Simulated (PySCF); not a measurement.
# BrClH4Si2: core binding energies at several levels of theory, part 4 of 4

PySCF 2.14.0. Atoms count from 0. Earlier steps stand in the parts before.

## (9) X-ray photoelectron lines: SCAN, X2C

The job: settings as JSON, then the geometry in Å.

```
{"job": {"kind": "xps", "basis": "def2-TZVP"}, "charge": 0, "multiplicity": 1}
Si    -0.626744     0.623872    -0.525415
Si    -0.613507    -1.385242     0.667758
Cl     1.299075    -2.169464     0.583161
Br    -1.143448    -0.908112     2.777736
H      0.382786     1.516818     0.115551
H     -0.257781     0.374131    -1.951087
H     -1.983278     1.243085    -0.451208
H     -1.558510    -2.435899     0.201786
```

Method: delta-SCF UKS SCAN, def2-TZVP on the ionised atom, pcseg-1 elsewhere, spin-free X2C.

What it wrote:

```text
ground state, core basis on atom 0 (Si), 120 functions
  cycle   1  E = -3642.69168737  |g| = 2.90e-01
  cycle   2  E = -3642.66095184  |g| = 4.18e-01
  cycle   3  E = -3642.71914194  |g| = 4.37e-02
  cycle   4  E = -3642.71980060  |g| = 1.17e-02
  cycle   5  E = -3642.71983389  |g| = 3.35e-03
  cycle   6  E = -3642.71983411  |g| = 1.11e-03
  cycle   7  E = -3642.71983584  |g| = 2.38e-04
  E(ground) = -3642.89196389 Eh
hole in Si 1s of atom 0
  cycle   1  E = -3573.75741861  |g| = 2.95e+00
  cycle   2  E = -3573.62011048  |g| = 1.76e+00
  cycle   3  E = -3574.33533085  |g| = 6.64e-01
  cycle   4  E = -3574.67586728  |g| = 2.01e-01
  cycle   5  E = -3574.69552080  |g| = 1.08e-01
  cycle   6  E = -3574.70400387  |g| = 1.23e-02
  cycle   7  E = -3574.70409838  |g| = 4.25e-03
  cycle   8  E = -3574.70410956  |g| = 1.08e-03
  cycle   9  E = -3574.70411162  |g| = 6.45e-04
  cycle  10  E = -3574.70411435  |g| = 3.55e-04
  E(ion) = -3574.88362847 Eh   <S^2> = 0.7526   hole on atom = 1.000   binding energy = 1850.601 eV
hole in Si 2p of atom 0
  cycle   1  E = -3638.43030866  |g| = 1.18e+00
  cycle   2  E = -3638.18866749  |g| = 1.06e+00
  cycle   3  E = -3638.68027397  |g| = 3.08e-01
  cycle   4  E = -3638.74783936  |g| = 1.12e-01
  cycle   5  E = -3638.75452047  |g| = 4.94e-02
  cycle   6  E = -3638.75631358  |g| = 5.93e-03
  cycle   7  E = -3638.75633608  |g| = 1.48e-03
  cycle   8  E = -3638.75633606  |g| = 4.22e-04
  E(ion) = -3638.94050153 Eh   <S^2> = 0.7527   hole on atom = 1.003   binding energy = 107.525 eV
  2p3/2 = 107.316 eV   2p1/2 = 107.926 eV
ground state, core basis on atom 1 (Si), 120 functions
  cycle   1  E = -3642.72983279  |g| = 5.62e-02
  cycle   2  E = -3642.72910363  |g| = 6.90e-02
  cycle   3  E = -3642.73043234  |g| = 1.26e-02
  cycle   4  E = -3642.73049101  |g| = 1.81e-03
  cycle   5  E = -3642.73049130  |g| = 5.74e-04
  cycle   6  E = -3642.73049280  |g| = 1.69e-04
  E(ground) = -3642.90161330 Eh
hole in Si 1s of atom 1
  cycle   1  E = -3573.71083814  |g| = 2.95e+00
  cycle   2  E = -3572.92941106  |g| = 2.15e+00
  cycle   3  E = -3573.71990521  |g| = 1.09e+00
  cycle   4  E = -3574.61024517  |g| = 2.85e-01
  cycle   5  E = -3574.65960371  |g| = 7.40e-02
  cycle   6  E = -3574.66269287  |g| = 3.91e-02
  cycle   7  E = -3574.66377468  |g| = 1.05e-02
  cycle   8  E = -3574.66386131  |g| = 2.20e-03
  cycle   9  E = -3574.66386470  |g| = 8.99e-04
  cycle  10  E = -3574.66386575  |g| = 3.49e-04
  E(ion) = -3574.83877501 Eh   <S^2> = 0.7526   hole on atom = 1.000   binding energy = 1852.084 eV
hole in Si 2p of atom 1
  cycle   1  E = -3638.39320486  |g| = 1.19e+00
  cycle   2  E = -3637.61845523  |g| = 1.50e+00
  cycle   3  E = -3638.54473180  |g| = 5.06e-01
  cycle   4  E = -3638.71792807  |g| = 1.26e-01
  cycle   5  E = -3638.72769294  |g| = 3.10e-02
  cycle   6  E = -3638.72848946  |g| = 6.73e-03
  cycle   7  E = -3638.72851780  |g| = 2.72e-03
  cycle   8  E = -3638.72852580  |g| = 1.23e-03
  cycle   9  E = -3638.72852636  |g| = 4.04e-04
  E(ion) = -3638.90841398 Eh   <S^2> = 0.7524   hole on atom = 1.003   binding energy = 108.660 eV
  2p3/2 = 108.517 eV   2p1/2 = 109.134 eV
ground state, core basis on atom 2 (Cl), 120 functions
  cycle   1  E = -3642.70805104  |g| = 4.15e-02
  cycle   2  E = -3642.70784868  |g| = 4.04e-02
  cycle   3  E = -3642.70830061  |g| = 1.26e-02
  cycle   4  E = -3642.70834035  |g| = 2.69e-03
  cycle   5  E = -3642.70834752  |g| = 2.39e-04
  E(ground) = -3642.90514903 Eh
hole in Cl 1s of atom 2
  cycle   1  E = -3537.48766211  |g| = 3.72e+00
  cycle   2  E = -3537.65732233  |g| = 1.79e+00
  cycle   3  E = -3538.26312501  |g| = 6.90e-01
  cycle   4  E = -3538.56436255  |g| = 1.97e-01
  cycle   5  E = -3538.58358754  |g| = 1.11e-01
  cycle   6  E = -3538.59203153  |g| = 1.71e-02
  cycle   7  E = -3538.59220690  |g| = 5.58e-03
  cycle   8  E = -3538.59222491  |g| = 7.10e-04
  cycle   9  E = -3538.59222687  |g| = 3.54e-04
  E(ion) = -3538.79969535 Eh   <S^2> = 0.7519   hole on atom = 1.000   binding energy = 2832.854 eV
hole in Cl 2p of atom 2
  cycle   1  E = -3634.62257149  |g| = 1.62e+00
  cycle   2  E = -3634.43261111  |g| = 1.25e+00
  cycle   3  E = -3634.97909451  |g| = 3.59e-01
  cycle   4  E = -3635.06382479  |g| = 1.67e-01
  cycle   5  E = -3635.08111154  |g| = 6.02e-02
  cycle   6  E = -3635.08340267  |g| = 1.00e-02
  cycle   7  E = -3635.08346170  |g| = 2.13e-03
  cycle   8  E = -3635.08346711  |g| = 5.96e-04
  cycle   9  E = -3635.08346726  |g| = 2.64e-04
  E(ion) = -3635.28885331 Eh   <S^2> = 0.7515   hole on atom = 1.001   binding energy = 207.250 eV
  2p3/2 = 206.667 eV   2p1/2 = 208.288 eV
```

Run time: 34 s. Hardware: 1 thread of Arm Neoverse N1, shared host; peak memory 0.43 GiB.

Binding energies by hole, beside the orbital energy of the ground state; the difference holds orbital relaxation and, for a density functional, its self-interaction error:

```csv
hole,stands for,environment,ΔSCF (eV; 2p as the shell's mean),−ε (eV),⟨S²⟩
Si1s on Si0,Si0,"silicon bonded to Si, 3 H",1850.60,1794.8,0.753
Si2p on Si0,Si0,"silicon bonded to Si, 3 H",107.52,96.8,0.753
Si1s on Si1,Si1,"silicon bonded to Br, Cl, Si, H",1852.08,1796.3,0.753
Si2p on Si1,Si1,"silicon bonded to Br, Cl, Si, H",108.72,98.1,0.752
Cl1s on Cl2,Cl2,chlorine bonded to Si,2832.85,2764.7,0.752
Cl2p on Cl2,Cl2,chlorine bonded to Si,207.21,194.0,0.752
```

With the spin-orbit splitting: Si0 2p3/2 107.32, 2p1/2 107.93 eV; Si1 2p3/2 108.52, 2p1/2 109.13 eV; Cl2 2p3/2 206.67, 2p1/2 208.29 eV. The table gives each 2p level as the mean over the whole 2p shell (two parts 2p3/2, one part 2p1/2), which differs a little from the single hole in the log.

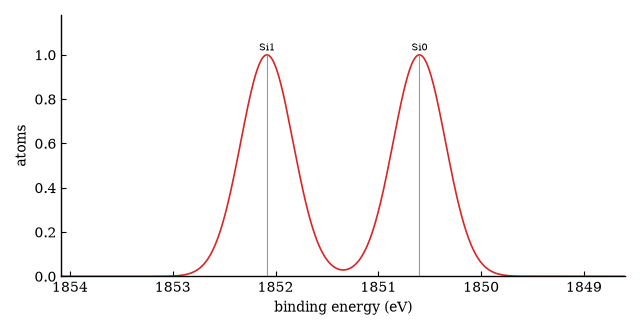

The Si1s photoelectron lines, weighted by the number of atoms. Lines are broadened to a width of 0.60 eV (Gaussian).

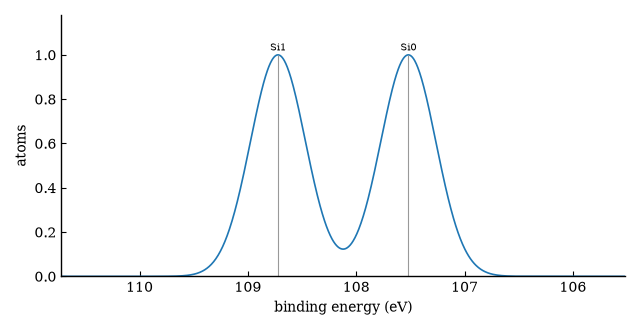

The Si2p photoelectron lines, weighted by the number of atoms. Lines are broadened to a width of 0.60 eV (Gaussian).

## (10) Core-electron binding energies: SCAN, non-relativistic

Settings changed since step 9:

```diff
@@ -1,2 +1,2 @@
-{"job": {"kind": "xps", "basis": "def2-TZVP"}, "charge": 0, "multiplicity": 1}
+{"job": {"kind": "xps", "x2c": false}, "charge": 0, "multiplicity": 1}
 Si    -0.626744     0.623872    -0.525415
```

Method: delta-SCF UKS SCAN, pcX-2 on the ionised atom, pcseg-1 elsewhere, non-relativistic.

What it wrote:

```text
ground state, core basis on atom 0 (Si), 143 functions
  cycle   1  E = -3615.54969038  |g| = 3.82e-01
  cycle   2  E = -3615.52703041  |g| = 3.70e-01
  cycle   3  E = -3615.56749652  |g| = 1.18e-01
  cycle   4  E = -3615.57233299  |g| = 1.85e-02
  cycle   5  E = -3615.57242262  |g| = 5.24e-03
  cycle   6  E = -3615.57243086  |g| = 1.11e-03
  cycle   7  E = -3615.57242963  |g| = 2.99e-04
  E(ground) = -3615.74360920 Eh
hole in Si 1s of atom 0
  cycle   1  E = -3546.79779130  |g| = 4.32e+00
  cycle   2  E = -3546.79009260  |g| = 2.14e+00
  cycle   3  E = -3547.43841030  |g| = 7.63e-01
  cycle   4  E = -3547.79604674  |g| = 3.05e-01
  cycle   5  E = -3547.84888090  |g| = 1.23e-01
  cycle   6  E = -3547.85858854  |g| = 3.13e-02
  cycle   7  E = -3547.85921562  |g| = 6.49e-03
  cycle   8  E = -3547.85924296  |g| = 2.46e-03
  cycle   9  E = -3547.85924218  |g| = 8.10e-04
  cycle  10  E = -3547.85924457  |g| = 3.68e-04
  E(ion) = -3548.03670704 Eh   <S^2> = 0.7528   hole on atom = 1.000   binding energy = 1842.399 eV
hole in Si 2p of atom 0
  cycle   1  E = -3611.28678028  |g| = 1.22e+00
  cycle   2  E = -3611.09425897  |g| = 1.11e+00
  cycle   3  E = -3611.56128079  |g| = 2.74e-01
  cycle   4  E = -3611.60867221  |g| = 1.18e-01
  cycle   5  E = -3611.61641749  |g| = 4.60e-02
  cycle   6  E = -3611.61792027  |g| = 6.28e-03
  cycle   7  E = -3611.61794654  |g| = 2.17e-03
  cycle   8  E = -3611.61794965  |g| = 4.30e-04
  E(ion) = -3611.80036897 Eh   <S^2> = 0.7529   hole on atom = 1.002   binding energy = 107.301 eV
  2p3/2 = 107.090 eV   2p1/2 = 107.706 eV
ground state, core basis on atom 1 (Si), 143 functions
  cycle   1  E = -3615.57919906  |g| = 3.18e-02
  cycle   2  E = -3615.57911350  |g| = 2.86e-02
  cycle   3  E = -3615.57934467  |g| = 1.05e-02
  cycle   4  E = -3615.57937175  |g| = 2.38e-03
  cycle   5  E = -3615.57938012  |g| = 3.27e-04
  E(ground) = -3615.74960509 Eh
hole in Si 1s of atom 1
  cycle   1  E = -3546.74461132  |g| = 4.32e+00
  cycle   2  E = -3546.01593809  |g| = 2.51e+00
  cycle   3  E = -3546.59996063  |g| = 1.26e+00
  cycle   4  E = -3547.68455038  |g| = 4.52e-01
  cycle   5  E = -3547.80902265  |g| = 8.75e-02
  cycle   6  E = -3547.81129351  |g| = 5.51e-02
  cycle   7  E = -3547.81345639  |g| = 1.59e-02
  cycle   8  E = -3547.81364117  |g| = 3.95e-03
  cycle   9  E = -3547.81365607  |g| = 1.53e-03
  cycle  10  E = -3547.81365547  |g| = 5.28e-04
  cycle  11  E = -3547.81365547  |g| = 1.82e-04
  E(ion) = -3547.98679738 Eh   <S^2> = 0.7528   hole on atom = 1.000   binding energy = 1843.920 eV
hole in Si 2p of atom 1
  cycle   1  E = -3611.24258233  |g| = 1.24e+00
  cycle   2  E = -3610.50701251  |g| = 1.54e+00
  cycle   3  E = -3611.41835426  |g| = 4.86e-01
  cycle   4  E = -3611.57166591  |g| = 1.37e-01
  cycle   5  E = -3611.58294035  |g| = 2.83e-02
  cycle   6  E = -3611.58355934  |g| = 7.85e-03
  cycle   7  E = -3611.58359654  |g| = 2.52e-03
  cycle   8  E = -3611.58360384  |g| = 8.86e-04
  cycle   9  E = -3611.58360338  |g| = 5.42e-04
  cycle  10  E = -3611.58360326  |g| = 1.63e-04
  E(ion) = -3611.76180460 Eh   <S^2> = 0.7527   hole on atom = 1.003   binding energy = 108.514 eV
  2p3/2 = 108.369 eV   2p1/2 = 108.992 eV
ground state, core basis on atom 2 (Cl), 143 functions
  cycle   1  E = -3615.56267345  |g| = 4.18e-02
  cycle   2  E = -3615.56250786  |g| = 3.95e-02
  cycle   3  E = -3615.56286262  |g| = 1.15e-02
  cycle   4  E = -3615.56290030  |g| = 3.06e-03
  cycle   5  E = -3615.56290249  |g| = 5.59e-04
  cycle   6  E = -3615.56290433  |g| = 5.91e-05
  E(ground) = -3615.75700864 Eh
hole in Cl 1s of atom 2
  cycle   1  E = -3510.73359303  |g| = 5.42e+00
  cycle   2  E = -3511.05348919  |g| = 2.19e+00
  cycle   3  E = -3511.57823578  |g| = 8.23e-01
  cycle   4  E = -3511.91017040  |g| = 2.96e-01
  cycle   5  E = -3511.95653915  |g| = 1.42e-01
  cycle   6  E = -3511.96973474  |g| = 3.26e-02
  cycle   7  E = -3511.97032086  |g| = 1.03e-02
  cycle   8  E = -3511.97039242  |g| = 1.72e-03
  cycle   9  E = -3511.97039354  |g| = 4.64e-04
  E(ion) = -3512.17361225 Eh   <S^2> = 0.7522   hole on atom = 1.000   binding energy = 2818.648 eV
hole in Cl 2p of atom 2
  cycle   1  E = -3607.48976416  |g| = 1.70e+00
  cycle   2  E = -3607.37159816  |g| = 1.32e+00
  cycle   3  E = -3607.87475698  |g| = 3.30e-01
  cycle   4  E = -3607.93632963  |g| = 1.78e-01
  cycle   5  E = -3607.95640857  |g| = 5.41e-02
  cycle   6  E = -3607.95815513  |g| = 1.08e-02
  cycle   7  E = -3607.95823296  |g| = 2.65e-03
  cycle   8  E = -3607.95823771  |g| = 3.42e-04
  E(ion) = -3608.16142297 Eh   <S^2> = 0.7518   hole on atom = 1.001   binding energy = 206.686 eV
  2p3/2 = 206.098 eV   2p1/2 = 207.724 eV
```

Run time: 36 s. Hardware: 1 thread of Arm Neoverse N1, shared host; peak memory 0.48 GiB.

Binding energies by hole, beside the orbital energy of the ground state; the difference holds orbital relaxation and, for a density functional, its self-interaction error:

```csv
hole,stands for,environment,ΔSCF (eV; 2p as the shell's mean),−ε (eV),⟨S²⟩
Si1s on Si0,Si0,"silicon bonded to Si, 3 H",1842.40,1789.7,0.753
Si2p on Si0,Si0,"silicon bonded to Si, 3 H",107.30,96.7,0.753
Si1s on Si1,Si1,"silicon bonded to Br, Cl, Si, H",1843.92,1791.3,0.753
Si2p on Si1,Si1,"silicon bonded to Br, Cl, Si, H",108.58,98.2,0.753
Cl1s on Cl2,Cl2,chlorine bonded to Si,2818.65,2753.9,0.752
Cl2p on Cl2,Cl2,chlorine bonded to Si,206.64,193.7,0.752
```

With the spin-orbit splitting: Si0 2p3/2 107.09, 2p1/2 107.71 eV; Si1 2p3/2 108.37, 2p1/2 108.99 eV; Cl2 2p3/2 206.10, 2p1/2 207.72 eV. The table gives each 2p level as the mean over the whole 2p shell (two parts 2p3/2, one part 2p1/2), which differs a little from the single hole in the log.

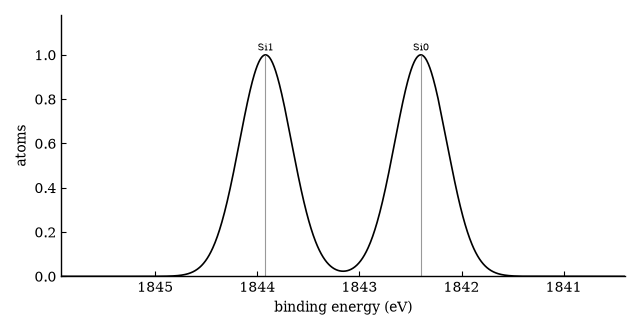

The Si1s photoelectron lines, weighted by the number of atoms. Lines are broadened to a width of 0.60 eV (Gaussian).

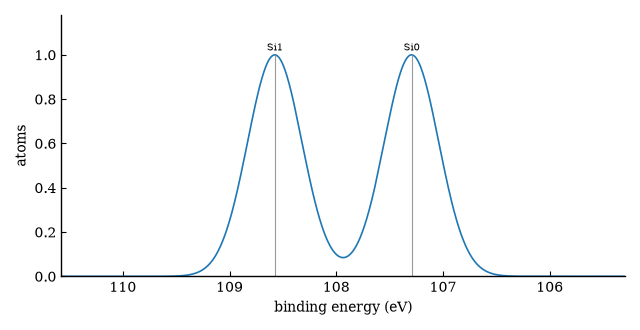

The Si2p photoelectron lines, weighted by the number of atoms. Lines are broadened to a width of 0.60 eV (Gaussian).

## (11) What came out

This closing draws on all 4 parts.

| quantity | value |
| --- | --- |
| point group | C1 |
| rotational constants (main isotopes) | 2.14, 1.31, 0.87 GHz |
| Si1s binding energies, SCAN/pcX-2 | Si1 1848.27, Si0 1846.75 eV |
| Si2p binding energies, SCAN/pcX-2 | Si1 108.52, Si0 107.25 eV |
| Cl1s binding energies, SCAN/pcX-2 | Cl2 2828.69 eV |
| Cl2p binding energies, SCAN/pcX-2 | Cl2 206.64 eV |
| Si1s binding energies, B3LYP/pcX-2 | Si1 1846.79, Si0 1845.35 eV |
| Si2p binding energies, B3LYP/pcX-2 | Si1 108.41, Si0 107.18 eV |
| Cl1s binding energies, B3LYP/pcX-2 | Cl2 2826.21 eV |
| Cl2p binding energies, B3LYP/pcX-2 | Cl2 206.19 eV |
| Si1s binding energies, PBE0/pcX-2 | Si1 1846.06, Si0 1844.54 eV |
| Si2p binding energies, PBE0/pcX-2 | Si1 108.18, Si0 106.88 eV |
| Cl1s binding energies, PBE0/pcX-2 | Cl2 2825.62 eV |
| Cl2p binding energies, PBE0/pcX-2 | Cl2 206.03 eV |
| Si1s binding energies, PBE/pcX-2 | Si1 1844.76, Si0 1843.36 eV |
| Si2p binding energies, PBE/pcX-2 | Si1 107.71, Si0 106.51 eV |
| Cl1s binding energies, PBE/pcX-2 | Cl2 2824.11 eV |
| Cl2p binding energies, PBE/pcX-2 | Cl2 205.54 eV |
| Si1s binding energies, HF/pcX-2 | Si1 1849.35, Si0 1847.67 eV |
| Si2p binding energies, HF/pcX-2 | Si1 108.20, Si0 106.75 eV |
| Cl1s binding energies, HF/pcX-2 | Cl2 2829.73 eV |
| Cl2p binding energies, HF/pcX-2 | Cl2 206.18 eV |
| Si1s binding energies, SCAN/pcX-1 | Si1 1848.33, Si0 1846.77 eV |
| Si2p binding energies, SCAN/pcX-1 | Si1 108.70, Si0 107.35 eV |
| Cl1s binding energies, SCAN/pcX-1 | Cl2 2828.71 eV |
| Cl2p binding energies, SCAN/pcX-1 | Cl2 206.75 eV |
| Si1s binding energies, SCAN/def2-TZVP | Si1 1852.08, Si0 1850.60 eV |
| Si2p binding energies, SCAN/def2-TZVP | Si1 108.72, Si0 107.52 eV |
| Cl1s binding energies, SCAN/def2-TZVP | Cl2 2832.85 eV |
| Cl2p binding energies, SCAN/def2-TZVP | Cl2 207.21 eV |
| Si1s binding energies, SCAN/pcX-2, non-relativistic | Si1 1843.92, Si0 1842.40 eV |
| Si2p binding energies, SCAN/pcX-2, non-relativistic | Si1 108.58, Si0 107.30 eV |
| Cl1s binding energies, SCAN/pcX-2, non-relativistic | Cl2 2818.65 eV |
| Cl2p binding energies, SCAN/pcX-2, non-relativistic | Cl2 206.64 eV |

In words: Single values in the summary come from the first sound run of each kind (SCAN/pcX-2), which need not be the best level. The start of the PBE0/def2-SVP relaxation was shaken at random by about 0.01 Å, so part of the energy gained, and of the first lengths quoted, undoes that. Over 7 steps the energy fell by 0.150 eV; of the close pairs, Si1–Cl2 changed most, 2.019 to 2.069 Å. No frequency check was run at this level, so the end point may be a saddle. At SCAN/pcX-2: Si1 (silicon bonded to Br, Cl, Si, H) binds its Si1s electron 1.52 eV more tightly than Si0 (silicon bonded to Si, 3 H). At PBE0/pcX-2: The Si2p levels kept as sound span 1.30 eV, from Si0 (silicon bonded to Si, 3 H) up to Si1 (silicon bonded to Br, Cl, Si, H). At PBE/pcX-2: Si1 (silicon bonded to Br, Cl, Si, H) binds its Si1s electron 1.40 eV more tightly than Si0 (silicon bonded to Si, 3 H). At SCAN/pcX-1: Si1 (silicon bonded to Br, Cl, Si, H) binds its Si2p electron 1.35 eV more tightly than Si0 (silicon bonded to Si, 3 H). At SCAN/def2-TZVP: The Si1s levels kept as sound span 1.48 eV, from Si0 (silicon bonded to Si, 3 H) up to Si1 (silicon bonded to Br, Cl, Si, H). At SCAN/pcX-2, non-relativistic: The Si2p levels kept as sound span 1.28 eV, from Si0 (silicon bonded to Si, 3 H) up to Si1 (silicon bonded to Br, Cl, Si, H).
